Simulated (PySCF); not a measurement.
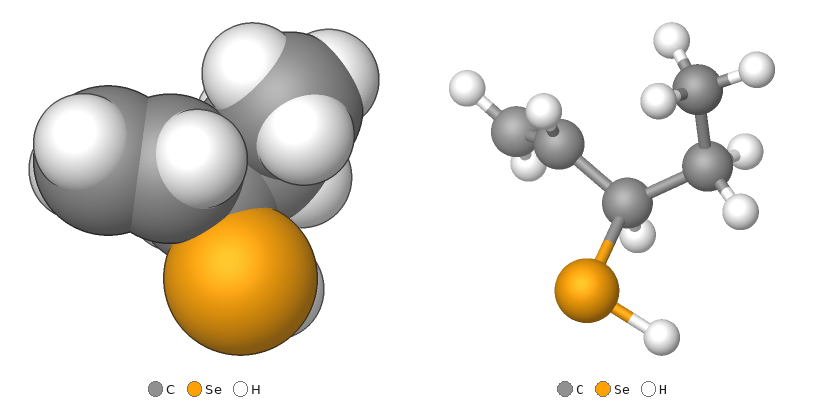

Two views of one molecule.

Geometry: an image of a reaction path computed with GFN2-xTB, not a minimum.

Q: What is the molecular formula?

A: C5H10Se, 16 atoms: 5 carbon, 10 hydrogen and 1 selenium.

Q: Write the SMILES.

A: C=C[C@H]([SeH])CC

Q: How many bonds of each kind are drawn?

A: 9 C–H, 4 C–C, 1 C–Se, 1 Se–H.

Q: Does it have rings?

A: It has no ring.

Q: Name some functional groups or characteristic bonds that it holds.

A: Among them: alkene.

Time and hardware: the PBE0/pcSseg-1 NMR shielding run behind this (16 atoms in its input) took 19 s (wall time) on one thread of Intel Xeon Platinum 8581C, with a peak memory of 0.91 GiB. The host was shared, so the time is rough.
